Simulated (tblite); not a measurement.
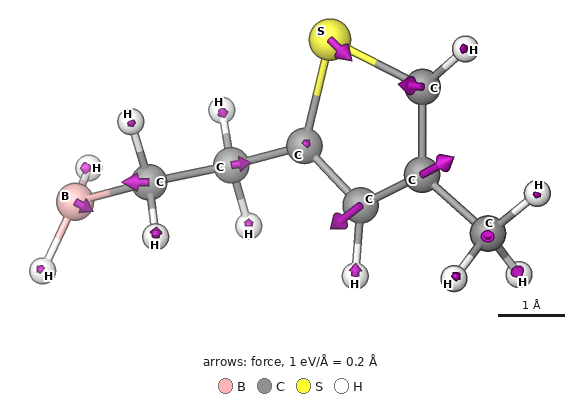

Starting geometry of C₇H₁₁BS with the computed forces as purple arrows. A ball-and-stick model, seen at a tilt.

These are results of GFN2-xTB geometry optimisation, gas phase in tblite, not measurements. 

What follows when this structure is relaxed?

It isn't relaxed: the largest force vector, on C atoms, is 3.68 eV/Å. The final displacements have little in common with the starting forces (cosine between the two patterns 0.15). After 126 geometry steps the energy has fallen by 0.927 eV. The largest move after the best rigid fit is that of an H atom, 1.29 Å. Largest moves by element: H 1.29 Å, S 0.27 Å, C 0.25 Å, B 0.10 Å. Near-neighbour distances that change, for instance: C–S 1.893 → 1.723 Å, C–C 1.351 → 1.421 Å, C–C 1.493 → 1.538 Å, B–C 1.611 → 1.566 Å. Bond angles that change, for instance: B–C–C 106.4° → 116.9°, C–B–H 113.6° → 121.5°, H–C–H 110.0° → 104.2°. The run took 1.6 s on 1 thread of Arm Neoverse N1, on a shared host.
